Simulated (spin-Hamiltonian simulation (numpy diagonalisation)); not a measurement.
# Rh²⁺: resonance fields against angle

Each point is a computed resonance of Rh²⁺ at 9.4 GHz for one direction of the field in the zx plane. Spin S = 1/2; g⊥ = 2.2211 and g∥ = 2.0106; A⊥(¹⁰³Rh) = −11.1 MHz and A∥(¹⁰³Rh) = −39.2 MHz.

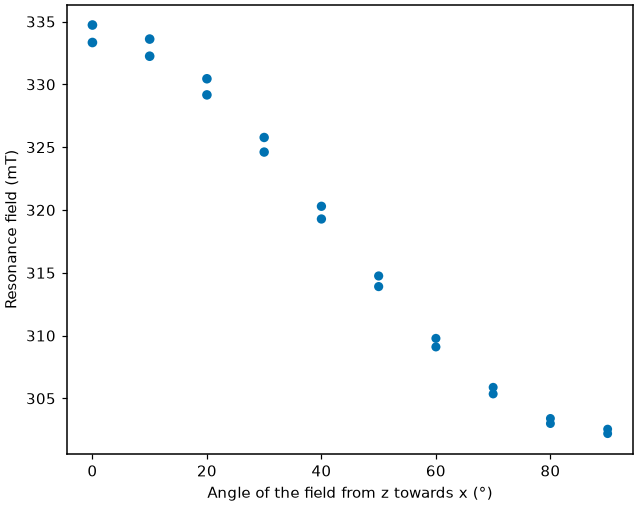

The ¹⁰³Rh nucleus, with spin 1/2, splits the resonance into two. With the field along z the lines run from 333.3 to 334.7 mT, so |A| = g μ_B ΔB/h = 39.2 MHz for a mean step of 1.39 mT. With the field along x the lines run from 302.2 to 302.6 mT, so |A| = g μ_B ΔB/h = 11.1 MHz for a mean step of 0.36 mT.
